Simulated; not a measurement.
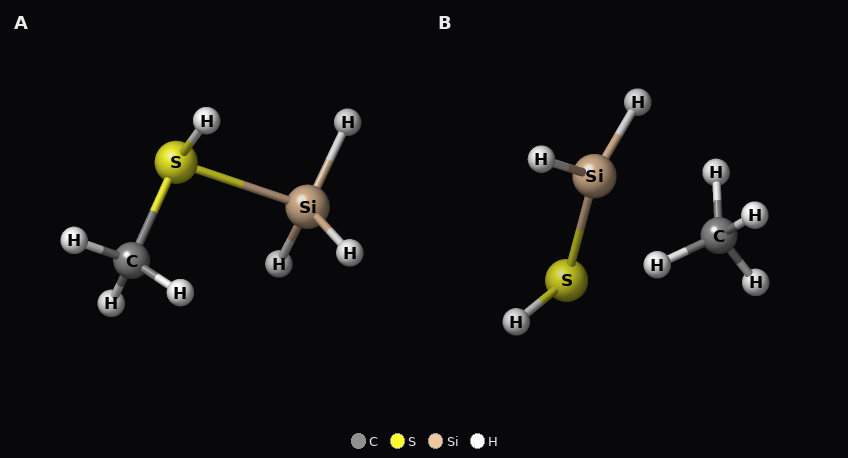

2 stationary structures of one formula. State: charge +1, singlet. Geometries: PBE0-D4/def2-TZVP. Electronic energies: PBE0-D4/def2-TZVP, without zero-point energy. No frequency run is at hand to confirm each as a minimum. Each is one conformer, not always the lowest.

**Rank them by energy, lowest first.**

A is lowest; B lies 36.0 kJ/mol above it.

Give E(B) − E(A) in kJ/mol at these levels too: ωB97M-V/def2-TZVPP; PBE0-D4/def2-TZVPP; RHF-CCSD(T) (frozen core)/def2-TZVPP; PBE0-D4/def2-TZVP; PBE-D4/def2-TZVPP; B3LYP-D4/def2-TZVPP; r2SCAN-D4/def2-TZVPP.

```
                               level  E(B) − E(A) (kJ/mol)
                  ωB97M-V/def2-TZVPP                 +31.2
                  PBE0-D4/def2-TZVPP                 +35.1
RHF-CCSD(T) (frozen core)/def2-TZVPP                 +36.4
                   PBE0-D4/def2-TZVP                 +36.0
                   PBE-D4/def2-TZVPP                 +27.6
                 B3LYP-D4/def2-TZVPP                 +33.2
                r2SCAN-D4/def2-TZVPP                 +30.7
```

Cost: 14 timed runs behind this (inputs of 10 atoms) took 3.7 s to 1.7 min of wall time each (median 8.5 s), on 2 threads of Arm Neoverse N1. Among them: PBE-D4/def2-TZVPP (2 runs), 3.7 to 4 s each; CCSD(T)/def2-TZVPP (2 runs), 94 s to 1.7 min each. This isn't a like-for-like benchmark. The hosts were shared, and the program was a development build.
